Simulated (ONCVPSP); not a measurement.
**Pseudopotential generation, with input and output: Es**

Einsteinium (Es, Z = 99), core [Xe] 4f14 5d10, reference valence 5f11 6s2 6p6 7s2, valence charge 21. Computed at this level: ONCV potential, revPBE, scalar-relativistic, made with ONCVPSP 4.0.1.

## Log (extracts)
```
ONCVPSP  (Optimized Norm-Conservinng Vanderbilt PSeudopotential)
scalar-relativistic version 4.0.1

#   n    l    f        energy (Ha)
    1    0    2.00    -5.1220816E+03
    2    0    2.00    -9.8562084E+02
    2    1    6.00    -7.9379928E+02
    3    0    2.00    -2.5451336E+02
    3    1    6.00    -2.0222947E+02
    3    2   10.00    -1.6235874E+02
    4    0    2.00    -6.7509144E+01
    4    1    6.00    -5.0509318E+01
    4    2   10.00    -3.5321101E+01
    4    3   14.00    -1.9862805E+01
    5    0    2.00    -1.5419661E+01
    5    1    6.00    -9.9984082E+00
    5    2   10.00    -4.8305402E+00
    5    3   11.00    -1.6551669E-01
    6    0    2.00    -2.1365209E+00
    6    1    6.00    -9.0045206E-01
    7    0    2.00    -1.4459531E-01

Reference configufation results
  iterations    34
  all-electron total energy (Ha)   -3.38316779D+04

Begin loop to  construct optimized pseudo wave functions
and semi-local pseudopoentials for all angular momenta

Calculating optimized projector #   1

 for l=   0

    Fraction of norm inside rc  0.946917
    Optimizing pswf for qcut=   4.70 a_B^-1,  ecut=  11.05 Ha
    Residual kinetic energy error=  1.22D-04 Ha

    Energy error per electron        Cutoff
         Ha          eV             Ha
         0.01000     0.27211        4.15
         0.00100     0.02721        8.67
         0.00010     0.00272       12.34
         0.00001     0.00027       61.70

Calculating optimized projector #   2

 for l=   0

    Fraction of norm inside rc  0.049993
    Optimizing pswf for qcut=   4.70 a_B^-1,  ecut=  11.05 Ha
    Residual kinetic energy error=  1.03D-04 Ha

    Energy error per electron        Cutoff
         Ha          eV             Ha
         0.01000     0.27211        2.77
         0.00100     0.02721        8.25
         0.00010     0.00272       11.47
         0.00001     0.00027       39.35

Calculating optimized projector #   1

 for l=   1

    Fraction of norm inside rc  0.880533
    Optimizing pswf for qcut=   6.30 a_B^-1,  ecut=  19.85 Ha
    Residual kinetic energy error=  2.32D-07 Ha

    Energy error per electron        Cutoff
         Ha          eV             Ha
         0.01000     0.27211        4.89
         0.00100     0.02721       11.45
         0.00010     0.00272       14.66
         0.00001     0.00027       16.78

WARNING wellstate: moderately localized bound state found for n= 6 l=  2
WARNING scattering state with energy  0.05000000
WARNING will be used for the first projector

   Wellstate for l =  2  n =  6
     eigenvalue =   0.0500
     asymptotic potential =   0.5500
     half-point radius =  4.8417

   Wellstate for l =  2  n =  8
     eigenvalue =   2.4500
     asymptotic potential =   2.9500
     half-point radius =  3.9773

Calculating optimized projector #   1

 for l=   2

    Fraction of norm inside rc  0.179972
    Optimizing pswf for qcut=   5.79 a_B^-1,  ecut=  16.78 Ha
    Residual kinetic energy error=  7.17D-06 Ha

    Energy error per electron        Cutoff
         Ha          eV             Ha
         0.01000     0.27211        4.50
         0.00100     0.02721        6.43
         0.00010     0.00272       13.09
         0.00001     0.00027       16.61

Calculating optimized projector #   2

 for l=   2

    Fraction of norm inside rc  0.112710
    Optimizing pswf for qcut=   5.79 a_B^-1,  ecut=  16.78 Ha
    Residual kinetic energy error=  5.72D-04 Ha

    Energy error per electron        Cutoff
         Ha          eV             Ha
         0.01000     0.27211        6.26
         0.00100     0.02721       10.67
         0.00010     0.00272       78.32
         0.00001     0.00027      134.61

Calculating optimized projector #   1

 for l=   3

    Fraction of norm inside rc  0.510717
    Optimizing pswf for qcut=   9.69 a_B^-1,  ecut=  46.94 Ha
    Residual kinetic energy error=  6.37D-02 Ha

    Energy error per electron        Cutoff
         Ha          eV             Ha
         0.01000     0.27211      101.78
         0.00100     0.02721      175.44
         0.00010     0.00272      200.33
         0.00001     0.00027      306.87

Construct Vanderbilt / Kleinmman-Bylander projectors

B matrix Hermiticity error, ll=   0
   1   2    2.2060E-04

  Orthonormal projector coefficients  1.7953E+01  1.6831E+00

B matrix Hermiticity error, ll=   2
   1   2   -1.8447E-04

  Orthonormal projector coefficients  8.7307E+00  9.8039E-01

Model core correction analysis
  based on d2Exc/dn_idn_j

d2excae - all-electron derivatives

   -1.518470D-02   -1.455392D-02   -1.067165D-02   -1.777634D-03
   -1.455377D-02   -2.183377D-02   -1.688088D-02   -1.013623D-03
   -1.067146D-02   -1.688081D-02   -1.980285D-02   -3.068626D-03
   -1.777184D-03   -1.013318D-03   -3.067345D-03   -2.774156D-02

d2excps - pseudofunction derivatives with no core correction

   -2.600978D-02   -2.208385D-02   -1.413647D-02   -2.230899D-03
   -2.208312D-02   -2.761803D-02   -1.660766D-02   -1.629911D-03
   -1.413637D-02   -1.660750D-02   -1.957857D-02   -3.121230D-03
   -2.230461D-03   -1.629213D-03   -3.119944D-03   -2.780078D-02

rms 2nd derivative error    4.253091E-03

rmatch, rhocmatch    0.9376   17.1486

Teter function model core charge with specified parameters

d2excps - pseudofunction derivatives with core correction

   -2.288605D-02   -1.991554D-02   -1.374466D-02   -2.058526D-03
   -1.991556D-02   -2.051803D-02   -1.621387D-02   -1.037738D-03
   -1.374455D-02   -1.621376D-02   -1.961131D-02   -3.082614D-03
   -2.058083D-03   -1.037430D-03   -3.081329D-03   -2.775185D-02

rms 2nd derivative error    2.942269E-03

Pseudoatom total energy -144.455125

Diagnostic tests using Vanderbilt-Kleinman-Bylander pseudopotentials
  1 or more projectors used as specified by nproj input data

   l    rcore       rmatch      e in        delta e   norm test  slope test

   0   2.0043948   2.0652525  -2.1365209   0.0000491   1.0002741   1.0002832
   0   2.0043948   2.0652525  -0.1445953   0.0000054   1.0000640   1.0000194

   1   2.3000476   2.3698820  -0.9004521  -0.0000010   0.9999977   1.0000010

   2   1.7572263   1.8105795   0.0500000  -0.0000244   1.0000659   1.0000659
   2   1.7572263   1.8105795   2.4500000   0.0002623   1.0005705   1.0005705

   3   1.0505128   1.0824086  -0.1655167   0.0000956   1.0000282   0.9999720

 Testing for bound ghosts
   n   l    E NL Schr. Eq   E Basis Diag.   E Cutoff

       0                       -8.027494     65.87  WARNING - GHOST(-)
   1   0       -2.136472       -2.136512     65.87
   2   0       -0.144590       -0.102118     65.87

       1                       -4.683120     42.29  WARNING - GHOST(-)
   2   1       -0.900453       -0.900437     42.29

   3   2       -0.021130        0.039514     82.89

   4   3       -0.165421       -0.147322    195.11

 Testing for highly-localized positive-energy ghosts
       l    <radius>/rc     E Basis Diag.   E Cutoff

       2        0.504915        3.380348     82.89  WARNING - GHOST(+)

Test configuration 0

   n   l     f        eae           eps        diff
   1   0  2.0000-5122.08155033
   2   0  2.0000 -985.62083927
   2   1  6.0000 -793.79928340
   3   0  2.0000 -254.51335557
   3   1  6.0000 -202.22947438
   3   2 10.0000 -162.35874127
   4   0  2.0000  -67.50914399
   4   1  6.0000  -50.50931772
   4   2 10.0000  -35.32110082
   4   3 14.0000  -19.86280492
   5   0  2.0000  -15.41966124
   5   1  6.0000   -9.99840822
   5   2 10.0000   -4.83054024
   5   3 11.0000   -0.16551669   -0.16542104    9.56D-05
   6   0  2.0000   -2.13652091   -2.13647180    4.91D-05
   6   1  6.0000   -0.90045206   -0.90045305   -9.89D-07
   7   0  2.0000   -0.14459531   -0.14458995    5.36D-06

    Total energies and differences
      AE_ref= -3.38316779D+04  AE_tst= -3.38316779D+04  dif=  0.00D+00
      PS_ref= -1.44455125D+02  PS_tst= -1.44455125D+02  dif= -2.27D-13
      PSP excitation error=  2.27D-13

Test configuration 1

   n   l     f        eae           eps        diff
   1   0  2.0000-5122.32791375
   2   0  2.0000 -985.86629426
   2   1  6.0000 -794.04474972
   3   0  2.0000 -254.75802283
   3   1  6.0000 -202.47413578
   3   2 10.0000 -162.60342242
   4   0  2.0000  -67.75392369
   4   1  6.0000  -50.75411417
   4   2 10.0000  -35.56588802
   4   3 14.0000  -20.10750996
   5   0  2.0000  -15.66453540
   5   1  6.0000  -10.24348141
   5   2 10.0000   -5.07596848
   5   3 11.0000   -0.41157977   -0.41169693   -1.17D-04
   6   0  2.0000   -2.38432626   -2.38406702    2.59D-04
   6   1  6.0000   -1.14781298   -1.14757598    2.37D-04
   7   0  1.0000   -0.34227582   -0.34224770    2.81D-05

    Total energies and differences
      AE_ref= -3.38316779D+04  AE_tst= -3.38314370D+04  dif=  2.41D-01
      PS_ref= -1.44455125D+02  PS_tst= -1.44214056D+02  dif=  2.41D-01
      PSP excitation error= -1.70D-04

Test configuration 2

   n   l     f        eae           eps        diff
   1   0  2.0000-5122.61438786
   2   0  2.0000 -986.15131552
   2   1  6.0000 -794.32978176
   3   0  2.0000 -255.04182686
   3   1  6.0000 -202.75792909
   3   2 10.0000 -162.88724608
   4   0  2.0000  -68.03788763
   4   1  6.0000  -51.03809794
   4   2 10.0000  -35.84985443
   4   3 14.0000  -20.39135171
   5   0  2.0000  -15.94858422
   5   1  6.0000  -10.52779656
   5   2 10.0000   -5.36074147
   5   3 11.0000   -0.69653022   -0.69704796   -5.18D-04
   6   0  2.0000   -2.67171974   -2.67129581    4.24D-04
   6   1  6.0000   -1.43266757   -1.43201187    6.56D-04

    Total energies and differences
      AE_ref= -3.38316779D+04  AE_tst= -3.38309836D+04  dif=  6.94D-01
      PS_ref= -1.44455125D+02  PS_tst= -1.43760370D+02  dif=  6.95D-01
      PSP excitation error= -4.47D-04

Test configuration 3

   n   l     f        eae           eps        diff
   1   0  2.0000-5123.19632559
   2   0  2.0000 -986.74220529
   2   1  6.0000 -794.92030161
   3   0  2.0000 -255.64194850
   3   1  6.0000 -203.35806918
   3   2 10.0000 -163.48714639
   4   0  2.0000  -68.63646897
   4   1  6.0000  -51.63629962
   4   2 10.0000  -36.44806181
   4   3 14.0000  -20.99057222
   5   0  2.0000  -16.54419954
   5   1  6.0000  -11.11966280
   5   2 10.0000   -5.94513736
   5   3 10.0000   -1.24231506   -1.24232779   -1.27D-05
   6   0  2.0000   -3.20077192   -3.20871107   -7.94D-03
   6   1  6.0000   -1.91795009   -1.91783519    1.15D-04

    Total energies and differences
      AE_ref= -3.38316779D+04  AE_tst= -3.38300177D+04  dif=  1.66D+00
      PS_ref= -1.44455125D+02  PS_tst= -1.42796000D+02  dif=  1.66D+00
      PSP excitation error=  1.00D-03

Test configuration 4

psatom: WARNING lschvkbb convergence error n,l,iter=   3   1   2
ea(ii),et,emin,emax -3.704647E-01 -4.075112E-01 -4.075112E-01 -4.075112E-01
run_config: WARNING for fully non-local PS atom, stg. 2
 WARNING no output for configuration 5
```

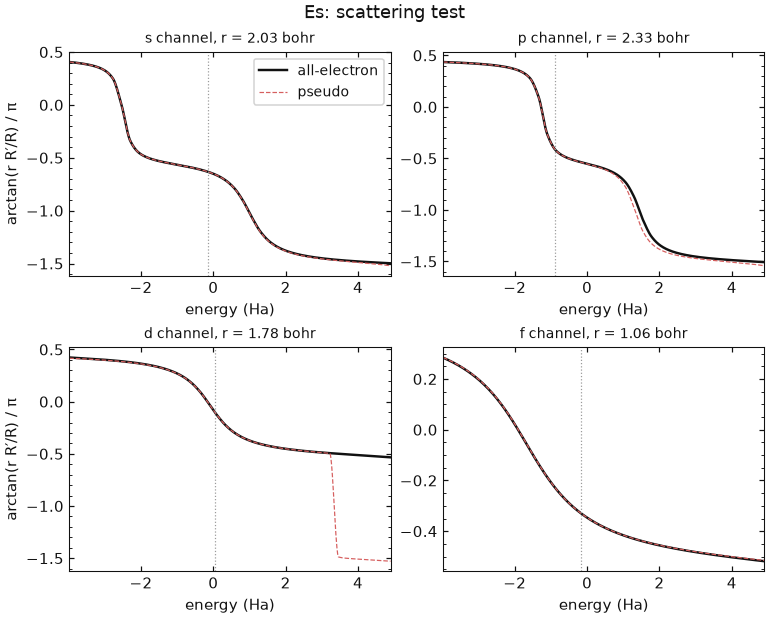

*Unwrapped phase arctan(r R′/R) in units of π against energy, all-electron (solid) and pseudo (dashed); the pseudo phase is matched to the all-electron one at the reference energy. Here R(r) is the radial function. A near-vertical step is a level narrower than the spacing of the points behind the curves. The dotted line marks the reference energy of the channel.*

- Ghost states: Going away from the reference energies, the phases part by more than π/2 in: d at about 3.3 Ha (above its reference energy, pseudo phase lower, at the flagged ghost). Such a step is either a state that only one of the two atoms has or an ordinary level shifted in energy. The separate test gives: GHOST(-) flagged for s at -218.4 eV, p at -127.4 eV; GHOST(+) flagged for d at 92.0 eV. The bound ghosts lie below the range of the plot.
- Range over which the phases agree within 0.05 rad: s: up to about 4.6 Ha; p: up to about 0.8 Ha; d: up to about 3.4 Ha; f: over the whole range drawn.

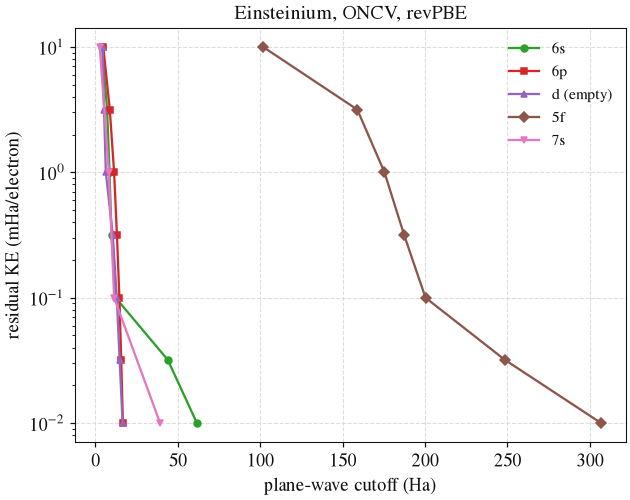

*Residual kinetic energy of the pseudo-waves (the first of each channel, and further valence shells) beyond the plane-wave cutoff, as the generator prints it.*

- Hardest wave at 1 mHa per electron: 5f, with rc = 1.05 bohr and qcut = 9.7 1/bohr. The optimisation minimises, but can't always remove, the kinetic energy above qcut²/2 = 47.0 Ha, and a larger rc would as a rule soften the wave at some cost in transferability.
- Cutoffs for 1 mHa per electron: 5f: 175 Ha; 6p: 11 Ha; 6s: 8.7 Ha; 7s: 8.2 Ha; d (empty): 6.4 Ha.
- Cutoffs for the occupied states: 175 Ha for 1 mHa and 200 Ha for 0.1 mHa per electron. The first is set by 5f. The potential isn't sound: its ghost test gives GHOST(-) flagged for s at -218.4 eV, p at -127.4 eV; GHOST(+) flagged for d at 92.0 eV.

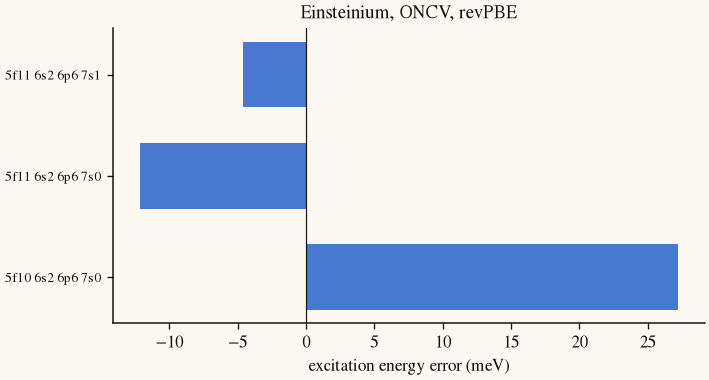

*Errors, all-electron minus pseudo, of the energies of valence configurations relative to the unpolarised reference 5f11 6s2 6p6 7s2. Not all tests gave a result: 1 of 4 tests not solved.*

- Worst configuration: 5f10 6s2 6p6 7s0 (charge +3): the error is +27 meV on an all-electron energy of +45.17 eV relative to the reference, or 0.06 %.
- Configurations within 10 meV and within 50 meV: 1 and 3 of 3.
- Errors in meV: 5f11 6s2 6p6 7s1: -4.6; 5f11 6s2 6p6 7s0: -12; 5f10 6s2 6p6 7s0: +27.

## Input file
```
# ATOM AND REFERENCE CONFIGURATION
# atsym  z   nc   nv     iexc    psfile
  Es 99.00   13    4  -102130      upf
#
#   n    l    f
    1    0    2.00
    2    0    2.00
    2    1    6.00
    3    0    2.00
    3    1    6.00
    3    2   10.00
    4    0    2.00
    4    1    6.00
    4    2   10.00
    4    3   14.00
    5    0    2.00
    5    1    6.00
    5    2   10.00
    5    3   11.00
    6    0    2.00
    6    1    6.00
    7    0    2.00
#
# PSEUDOPOTENTIAL AND OPTIMIZATION
# lmax
    3
#
#   l,   rc,      ep,       ncon, nbas, qcut
    0    2.00    0.00    3    8    4.70
    1    2.30    0.00    4    8    6.30
    2    1.75    0.30    3    7    5.80
    3    1.05    0.00    4    7    9.70
#
# LOCAL POTENTIAL
# lloc, lpopt,  rc(5),   dvloc0
    4    5    1.05    0.00
#
# VANDERBILT-KLEINMAN-BYLANDER PROJECTORs
# l, nproj, debl
    0    2    2.50
    1    1    0.90
    2    2    2.40
    3    1    0.80
#
# MODEL CORE CHARGE
# icmod, fcfact, rcfact
    3    5.00    0.96
#
# LOG DERIVATIVE ANALYSIS
# epsh1, epsh2, depsh
   -4.00    5.00    0.02
#
# OUTPUT GRID
# rlmax, drl
    6.00    0.01
#
# TEST CONFIGURATIONS
# ncnf
    4
# nvcnf
#   n    l    f
    4
    5    3   11.00
    6    0    2.00
    6    1    6.00
    7    0    1.00
#
    4
    5    3   11.00
    6    0    2.00
    6    1    6.00
    7    0    0.00
#
    4
    5    3   10.00
    6    0    2.00
    6    1    6.00
    7    0    0.00
#
    5
    5    3   11.00
    6    0    2.00
    6    1    6.00
    7    0    0.00
    7    1    1.00
#
```

Launched with:
```bash
oncvpsp.x < Es.dat > Es.out
```

## Results in brief

- outcome: generated, with a ghost state
- cutoffs needed: 175 Ha and 200 Ha (the cutoffs at which the residual kinetic energy of the hardest occupied pseudo-wave falls to 1 and 0.1 mHa per electron)
- ghost test: GHOST(-) flagged for s at -218.4 eV, p at -127.4 eV; GHOST(+) flagged for d at 92.0 eV
- configuration tests: 1 of 4 tests not solved
- rms error of d²Exc/dni dnj: 4.25 mHa without and 2.94 mHa with the model core
- largest excitation error among the tests solved: +27 meV (all-electron minus pseudo) for 5f10 6s2 6p6 7s0
- clearest signs, in the scattering phases, of states that the all-electron atom lacks: d near 3.4 Ha
- range over which the phases arctan(r R′/R) at the test radius agree within 0.05 rad (a looser test near the poles than one of phase shifts): s: up to about 4.6 Ha; p: up to about 0.8 Ha; d: up to about 3.4 Ha; f: over the whole range computed
- hardware: 1 CPU thread, shared host
- wall time: 6.7 s

## Notes

The potential has a bound ghost state, so it can't be used as it stands. Warnings of the program, in the generation or the tests: wellstate: moderately localized bound state found for n= 6 l= 2; psatom: WARNING lschvkbb convergence error n,l,iter= 3 1 2.
